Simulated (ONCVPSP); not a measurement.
# Pseudopotential generation for tellurium: ONCV, PBE

Task: generate the file, and judge it by its errors in other configurations, its logarithmic derivatives, its ghosts and its cutoff.

The numbers are computed with ONCVPSP 4.0.1.1 (patched build) (PBE, scalar-relativistic, spin-unpolarised reference atom).

### Step 1. Starting point

The settings as typed:

| Quantity | Value |
| --- | --- |
| element | tellurium (Te, Z = 52) |
| type | optimised norm-conserving Vanderbilt (ONCV) |
| frozen core | [Ar] 3d10 |
| valence charge | 24 |
| reference configuration | 4s2 4p6 4d10 5s2 5p4 |
| partial waves | 4s+5s: rc 1.45 bohr, ncon 4, nbas 7, qcut 6.4 1/bohr, 2 projectors; 4p+5p: rc 1.15 bohr, ncon 4, nbas 8, qcut 13 1/bohr, 2 projectors; 4d: rc 0.90 bohr, ncon 4, nbas 7, qcut 12.2 1/bohr, local; f scattering state at 0.35 Ha: rc 1.35 bohr, ncon 4, nbas 8, qcut 7.9 1/bohr, 2 projectors, debl 1.7 Ha |
| local potential | the d channel |
| core correction | polynomial model core, fcfact 0.84 |

### Step 2. Generation

Input file Te.dat:

```
# ATOM AND REFERENCE CONFIGURATION
# atsym  z   nc   nv     iexc    psfile
  Te 52.00    6    5        4      upf
#
#   n    l    f
    1    0    2.00
    2    0    2.00
    2    1    6.00
    3    0    2.00
    3    1    6.00
    3    2   10.00
    4    0    2.00
    4    1    6.00
    4    2   10.00
    5    0    2.00
    5    1    4.00
#
# PSEUDOPOTENTIAL AND OPTIMIZATION
# lmax
    3
#
#   l,   rc,      ep,       ncon, nbas, qcut
    0    1.45    0.00    4    7    6.40
    1    1.15    0.00    4    8   13.00
    2    0.90    0.00    4    7   12.20
    3    1.35    0.35    4    8    7.90
#
# LOCAL POTENTIAL
# lloc, lpopt,  rc(5),   dvloc0
    2    5    0.90    0.00
#
# VANDERBILT-KLEINMAN-BYLANDER PROJECTORs
# l, nproj, debl
    0    2    3.30
    1    2    1.10
    2    0    3.60
    3    2    1.70
#
# MODEL CORE CHARGE
# icmod, fcfact, rcfact
    1    0.84    0.00
#
# LOG DERIVATIVE ANALYSIS
# epsh1, epsh2, depsh
   -8.00    5.00    0.04
#
# OUTPUT GRID
# rlmax, drl
    6.00    0.01
#
# TEST CONFIGURATIONS
# ncnf
    4
# nvcnf
#   n    l    f
    5
    4    0    2.00
    4    1    6.00
    4    2   10.00
    5    0    2.00
    5    1    3.00
#
    5
    4    0    2.00
    4    1    6.00
    4    2   10.00
    5    0    2.00
    5    1    2.00
#
    5
    4    0    2.00
    4    1    6.00
    4    2   10.00
    5    0    2.00
    5    1    1.00
#
    5
    4    0    2.00
    4    1    6.00
    4    2   10.00
    5    0    2.00
    5    1    0.00
#
```

Command:

```bash
$ oncvpsp.x < Te.dat > Te.out
```

What the program wrote to Te.out (without the consistency checks and plot data):

```text
ONCVPSP  (Optimized Norm-Conservinng Vanderbilt PSeudopotential)
scalar-relativistic version 4.0.1.1, modified

#   n    l    f        energy (Ha)
    1    0    2.00    -1.1623554E+03
    2    0    2.00    -1.7824669E+02
    2    1    6.00    -1.6000618E+02
    3    0    2.00    -3.5471808E+01
    3    1    6.00    -2.9543182E+01
    3    2   10.00    -2.0581524E+01
    4    0    2.00    -6.0411404E+00
    4    1    6.00    -4.2044566E+00
    4    2   10.00    -1.5307180E+00
    5    0    2.00    -5.5523108E-01
    5    1    4.00    -2.1877984E-01

Reference configufation results
  iterations    25
  all-electron total energy (Ha)   -6.79448158D+03

Begin loop to  construct optimized pseudo wave functions
and semi-local pseudopoentials for all angular momenta

Calculating optimized projector #   1

 for l=   0

    Fraction of norm inside rc  0.986892
    Optimizing pswf for qcut=   6.41 a_B^-1,  ecut=  20.56 Ha
    Residual kinetic energy error=  1.67D-04 Ha

    Energy error per electron        Cutoff
         Ha          eV             Ha
         0.01000     0.27211       10.40
         0.00100     0.02721       13.03
         0.00010     0.00272       33.17
         0.00001     0.00027       61.72

Calculating optimized projector #   2

 for l=   0

    Fraction of norm inside rc  0.170694
    Optimizing pswf for qcut=   6.41 a_B^-1,  ecut=  20.56 Ha
    Residual kinetic energy error=  1.27D-03 Ha

    Energy error per electron        Cutoff
         Ha          eV             Ha
         0.01000     0.27211        9.49
         0.00100     0.02721       22.01
         0.00010     0.00272       71.78
         0.00001     0.00027       85.38

Calculating optimized projector #   1

 for l=   1

    Fraction of norm inside rc  0.874748
    Optimizing pswf for qcut=  13.00 a_B^-1,  ecut=  84.50 Ha
    Residual kinetic energy error=  2.81D-07 Ha

    Energy error per electron        Cutoff
         Ha          eV             Ha
         0.01000     0.27211       41.35
         0.00100     0.02721       55.97
         0.00010     0.00272       66.00
         0.00001     0.00027       74.03

Calculating optimized projector #   2

 for l=   1

    Fraction of norm inside rc  0.037938
    Optimizing pswf for qcut=  13.00 a_B^-1,  ecut=  84.50 Ha
    Residual kinetic energy error=  1.91D-07 Ha

    Energy error per electron        Cutoff
         Ha          eV             Ha
         0.01000     0.27211       17.72
         0.00100     0.02721       46.85
         0.00010     0.00272       61.40
         0.00001     0.00027       71.61

Calculating optimized projector #   1

 for l=   2

    Fraction of norm inside rc  0.477459
    Optimizing pswf for qcut=  12.21 a_B^-1,  ecut=  74.48 Ha
    Residual kinetic energy error=  2.21D-05 Ha

    Energy error per electron        Cutoff
         Ha          eV             Ha
         0.01000     0.27211       43.48
         0.00100     0.02721       55.71
         0.00010     0.00272       66.80
         0.00001     0.00027      105.23

   Wellstate for l =  3  n =  4
     eigenvalue =   0.3500
     asymptotic potential =   0.8500
     half-point radius =  8.1932

   Wellstate for l =  3  n =  5
     eigenvalue =   2.0500
     asymptotic potential =   2.5500
     half-point radius =  2.9186

Calculating optimized projector #   1

 for l=   3

    Fraction of norm inside rc  0.008872
    Optimizing pswf for qcut=   7.91 a_B^-1,  ecut=  31.28 Ha
    Residual kinetic energy error=  3.94D-04 Ha

    Energy error per electron        Cutoff
         Ha          eV             Ha
         0.01000     0.27211       15.46
         0.00100     0.02721       27.16
         0.00010     0.00272       72.70
         0.00001     0.00027      140.89

Calculating optimized projector #   2

 for l=   3

    Fraction of norm inside rc  0.288815
    Optimizing pswf for qcut=   7.91 a_B^-1,  ecut=  31.28 Ha
    Residual kinetic energy error=  6.67D-02 Ha

    Energy error per electron        Cutoff
         Ha          eV             Ha
         0.01000     0.27211       39.53
         0.00100     0.02721       89.62
         0.00010     0.00272      142.26
         0.00001     0.00027      197.47

Construct Vanderbilt / Kleinmman-Bylander projectors

B matrix Hermiticity error, ll=   0
   1   2    1.2625E-03

  Orthonormal projector coefficients  1.2735E+01  2.8351E+00

B matrix Hermiticity error, ll=   1
   1   2    6.6942E-04

  Orthonormal projector coefficients  1.2105E+01  1.5992E+00

B matrix Hermiticity error, ll=   3
   1   2    3.2748E-05

  Orthonormal projector coefficients -1.6750E+01 -5.1172E+00

Model core correction analysis
  based on d2Exc/dn_idn_j

d2excae - all-electron derivatives

   -3.656223D-02   -3.352960D-02   -2.625076D-02   -2.577654D-03
   -1.508444D-03
   -3.354850D-02   -3.180907D-02   -2.609973D-02   -2.464092D-03
   -1.297581D-03
   -2.637666D-02   -2.624970D-02   -2.397906D-02   -2.620131D-03
   -9.982321D-04
   -3.040735D-03   -3.200353D-03   -3.852216D-03   -1.608397D-03
   -4.245638D-04
   -1.744758D-03   -1.682488D-03   -1.688455D-03   -6.512033D-04
   -2.043496D-04

d2excps - pseudofunction derivatives with no core correction

   -5.932805D-02   -3.532999D-02   -2.627246D-02   -5.947634D-03
   -1.989898D-03
   -3.535025D-02   -3.472304D-02   -2.861371D-02   -2.599381D-03
   -1.552727D-03
   -2.639853D-02   -2.876368D-02   -2.585532D-02   -2.575844D-03
   -1.189832D-03
   -6.413635D-03   -3.335372D-03   -3.808145D-03   -2.041696D-03
   -4.512609D-04
   -2.226249D-03   -1.937466D-03   -1.880130D-03   -6.779223D-04
   -2.260958D-04

rms 2nd derivative error    4.787706E-03

Polynomial model core charge

d2excps - pseudofunction derivatives with core correction

   -3.011678D-02   -2.889238D-02   -2.321817D-02   -2.135230D-03
   -1.377491D-03
   -2.891107D-02   -3.214289D-02   -2.723860D-02   -1.828680D-03
   -1.290767D-03
   -2.334384D-02   -2.738851D-02   -2.512458D-02   -2.215603D-03
   -1.041082D-03
   -2.598030D-03   -2.564584D-03   -3.447780D-03   -1.539752D-03
   -3.802299D-04
   -1.613636D-03   -1.675460D-03   -1.731311D-03   -6.068688D-04
   -2.021768D-04

rms 2nd derivative error    2.083643E-03

Pseudoatom total energy -269.279390

Diagnostic tests using Vanderbilt-Kleinman-Bylander pseudopotentials
  1 or more projectors used as specified by nproj input data

   l    rcore       rmatch      e in        delta e   norm test  slope test

   0   1.4565997   1.5008252  -6.0411404   0.0000079   1.0003293   1.0002869
   0   1.4565997   1.5008252  -0.5552311   0.0000047   1.0000546   1.0000383

   1   1.1535036   1.1885265  -4.2044566  -0.0000039   1.0002682   1.0002929
   1   1.1535036   1.1885265  -0.2187798   0.0000234   1.0001448   1.0001171

   2   0.9026134   0.9300187  -1.5307180   0.0000070   1.0000082   1.0000309

   3   1.3557027   1.3968647   0.3500000   0.0000341   1.0001260   1.0001260
   3   1.3557027   1.3968647   2.0500000   0.0000078   1.0002997   1.0002997

 Testing for bound ghosts
   n   l    E NL Schr. Eq   E Basis Diag.   E Cutoff

   1   0       -6.041133       -6.041095     90.39
   2   0       -0.555226       -0.537897     90.39

   2   1       -4.204460       -4.204451    228.38
   3   1       -0.218756       -0.002252    228.38

 Testing for highly-localized positive-energy ghosts
       l    <radius>/rc     E Basis Diag.   E Cutoff

Test configuration 0

   n   l     f        eae           eps        diff
   1   0  2.0000-1162.35542702
   2   0  2.0000 -178.24669001
   2   1  6.0000 -160.00617970
   3   0  2.0000  -35.47180848
   3   1  6.0000  -29.54318162
   3   2 10.0000  -20.58152409
   4   0  2.0000   -6.04114043   -6.04113257    7.86D-06
   4   1  6.0000   -4.20445660   -4.20446047   -3.87D-06
   4   2 10.0000   -1.53071796   -1.53071095    7.01D-06
   5   0  2.0000   -0.55523108   -0.55522635    4.73D-06
   5   1  4.0000   -0.21877984   -0.21875645    2.34D-05

    Total energies and differences
      AE_ref= -6.79448158D+03  AE_tst= -6.79448158D+03  dif=  0.00D+00
      PS_ref= -2.69279390D+02  PS_tst= -2.69279390D+02  dif= -5.68D-14
      PSP excitation error=  5.68D-14

Test configuration 1

   n   l     f        eae           eps        diff
   1   0  2.0000-1162.69189848
   2   0  2.0000 -178.58157394
   2   1  6.0000 -160.34125294
   3   0  2.0000  -35.80595409
   3   1  6.0000  -29.87734254
   3   2 10.0000  -20.91568308
   4   0  2.0000   -6.37386034   -6.37373830    1.22D-04
   4   1  6.0000   -4.53702394   -4.53696023    6.37D-05
   4   2 10.0000   -1.86233163   -1.86229308    3.86D-05
   5   0  2.0000   -0.86152193   -0.86149346    2.85D-05
   5   1  3.0000   -0.50283714   -0.50280068    3.65D-05

    Total energies and differences
      AE_ref= -6.79448158D+03  AE_tst= -6.79412405D+03  dif=  3.58D-01
      PS_ref= -2.69279390D+02  PS_tst= -2.68921795D+02  dif=  3.58D-01
      PSP excitation error= -6.35D-05

Test configuration 2

   n   l     f        eae           eps        diff
   1   0  2.0000-1163.08063762
   2   0  2.0000 -178.96723614
   2   1  6.0000 -160.72726474
   3   0  2.0000  -36.19016583
   3   1  6.0000  -30.26158127
   3   2 10.0000  -21.29992836
   4   0  2.0000   -6.75512185   -6.75504055    8.13D-05
   4   1  6.0000   -4.91791573   -4.91775995    1.56D-04
   4   2 10.0000   -2.24124864   -2.24114326    1.05D-04
   5   0  2.0000   -1.20225398   -1.20220848    4.55D-05
   5   1  2.0000   -0.81967105   -0.81961399    5.71D-05

    Total energies and differences
      AE_ref= -6.79448158D+03  AE_tst= -6.79346532D+03  dif=  1.02D+00
      PS_ref= -2.69279390D+02  PS_tst= -2.68262935D+02  dif=  1.02D+00
      PSP excitation error= -1.91D-04

Test configuration 3

   n   l     f        eae           eps        diff
   1   0  2.0000-1163.51337061
   2   0  2.0000 -179.39520717
   2   1  6.0000 -161.15576470
   3   0  2.0000  -36.61586663
   3   1  6.0000  -30.68732196
   3   2 10.0000  -21.72568818
   4   0  2.0000   -7.17609758   -7.17625962   -1.62D-04
   4   1  6.0000   -5.33824560   -5.33796745    2.78D-04
   4   2 10.0000   -2.65840698   -2.65818632    2.21D-04
   5   0  2.0000   -1.56894548   -1.56889543    5.01D-05
   5   1  1.0000   -1.16154976   -1.16145947    9.03D-05

    Total energies and differences
      AE_ref= -6.79448158D+03  AE_tst= -6.79247682D+03  dif=  2.00D+00
      PS_ref= -2.69279390D+02  PS_tst= -2.67274252D+02  dif=  2.01D+00
      PSP excitation error= -3.79D-04

Test configuration 4

   n   l     f        eae           eps        diff
   1   0  2.0000-1163.98523178
   2   0  2.0000 -179.86045214
   2   1  6.0000 -161.62173375
   3   0  2.0000  -37.07794824
   3   1  6.0000  -31.14945733
   3   2 10.0000  -22.18785613
   4   0  2.0000   -7.63149325   -7.63212888   -6.36D-04
   4   1  6.0000   -5.79264661   -5.79220875    4.38D-04
   4   2 10.0000   -3.10824576   -3.10784892    3.97D-04
   5   0  2.0000   -1.95649499   -1.95646170    3.33D-05

    Total energies and differences
      AE_ref= -6.79448158D+03  AE_tst= -6.79113606D+03  dif=  3.35D+00
      PS_ref= -2.69279390D+02  PS_tst= -2.65933250D+02  dif=  3.35D+00
      PSP excitation error= -6.21D-04
```

Run time: 6.4 s. Hardware: 1 thread of Neoverse-N1, shared host.

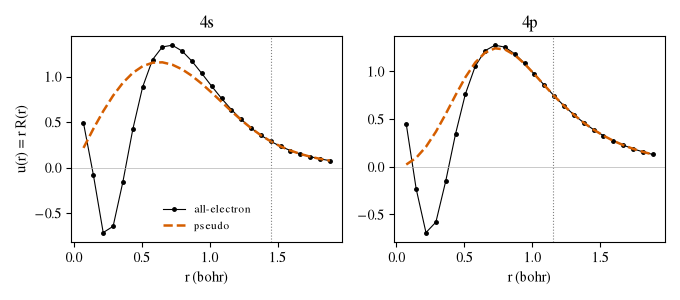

All-electron and pseudo partial waves (4s, 4p), with the matching radii dotted. The curves join 26 sampled radii, too few to resolve the innermost nodes.

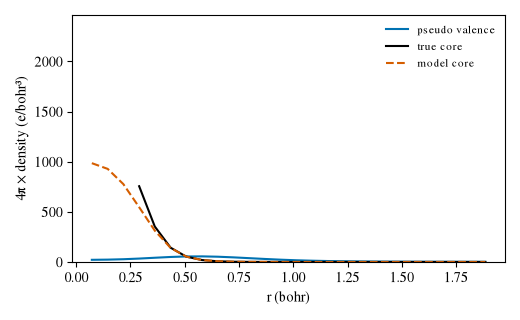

Valence density, true core and model core. The true core is left out near the nucleus, where the program caps it.

### Step 3. Transferability, from the output's test configurations

Excitation and ionisation energies from 4s2 4p6 4d10 5s2 5p4, with the error of the potential.

| valence configuration | charge | ΔE all-electron (eV) | error AE − PS (meV) |
| --- | --- | --- | --- |
| 4s2 4p6 4d10 5s2 5p3 | +1 | 9.729 | -1.7 |
| 4s2 4p6 4d10 5s2 5p2 | +2 | 27.654 | -5.2 |
| 4s2 4p6 4d10 5s2 5p1 | +3 | 54.552 | -10 |
| 4s2 4p6 4d10 5s2 5p0 | +4 | 91.036 | -17 |

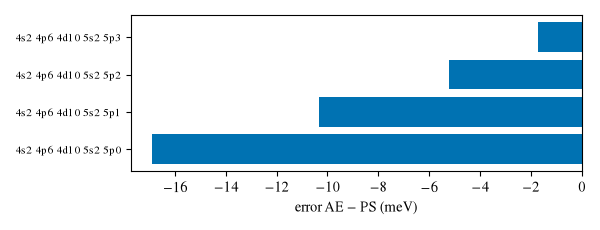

Error of the potential in each test configuration.

### Step 4. Does it scatter like the atom?

Taken from the files of the generation run. The phase is arctan(r·R′/R) of the radial function R, unwrapped, with energies in Ha. A pole is an energy at which the radial function vanishes at the test radius. The pseudo phase is shifted by a multiple of π to meet the all-electron one at the reference energy. Levels narrower than the energy grid can be missing from the poles. The last column is the largest difference on the grid between −0.5 and +0.5 Ha.

```tsv
channel	radius (bohr)	reference (Ha)	poles AE	poles PS	window around the reference with phases within 0.05 rad (Ha)	largest difference near zero (rad)
s	1.47	-0.56	-5.83	-5.83	the whole range	0.001
p	1.17	-0.22	-2.53	-2.53	the whole range	0.000
d	0.91	-1.53	none	none	the whole range	0.001
f	1.37	0.35	2.93	2.93	the whole range	0.000
```

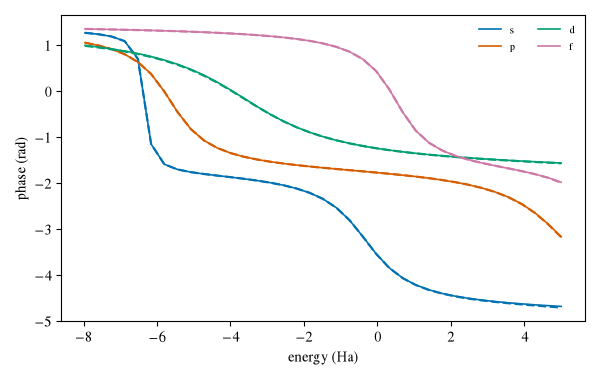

All-electron (solid) and pseudo (dashed) phases against energy.

### Step 5. Convergence and ghost test

From the same output: the cutoffs (Ha) at which the residual kinetic energy of the hardest occupied pseudo-wave falls to 1 and 0.1 mHa per electron are 56 Ha and 72 Ha.

The program's own ghost test: no bound ghost flagged; no localised positive-energy state flagged.

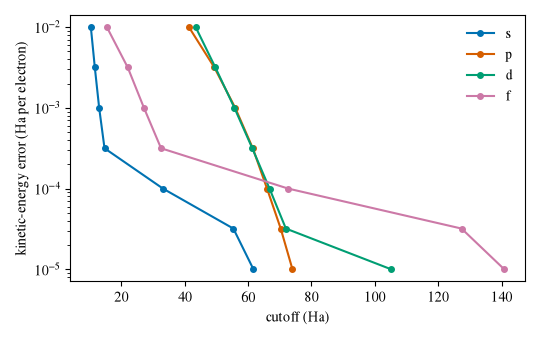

Convergence profile of the first projector's wave in each channel.

### Step 6. Summary of results

| quantity | value |
| --- | --- |
| cutoffs for 1 and 0.1 mHa per electron, occupied waves | 56 Ha and 72 Ha |
| bound ghosts | none found |
| GHOST(+) flags | none at low energy |
| largest test error (AE − PS) | -17 meV, for 4s2 4p6 4d10 5s2 5p0 |
| largest phase difference near zero energy, channels read | 0.001 rad |
| rms error of d²Exc/dn², without and with the model core | 4.79 and 2.08 mHa |

By total energies transferability is good: the largest error is 17 meV on 91.0 eV, for 4s2 4p6 4d10 5s2 5p0. It counts as hard, with 56 Ha needed at the looser tolerance. No bound ghost shows below the valence levels. Near zero energy the phases of the channels with partial waves agree within 0.001 rad. All of this concerns the isolated atom, not yet a solid.
